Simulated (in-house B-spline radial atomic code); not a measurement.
System: Pu²⁴⁺ (Z = 94, 70 electrons), configuration [Xe] 4f14 5d2 (open shells shared over both j by 2j + 1). Level of theory: Dirac-Hartree-Fock, average of configuration, Fermi nucleus, basis-set limit. Computed with an in-house B-spline radial code.

Wanted: the electron density ρ(r) on a logarithmic scale.

The density falls from 5.0×10⁶ electrons/bohr³ at the inner end (r = 0.00021 bohr) to 0.001 at r = 1.61 bohr, a common measure of the size of an atom or ion. The steps in the slope mark the shells; the radial density has its minima at 0.017, 0.072 and 0.20 bohr.

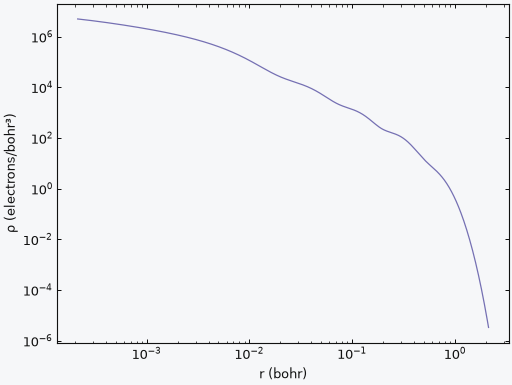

Cost: a run of the calculation behind this needed 1.1 s of wall time on one thread (processor not recorded).
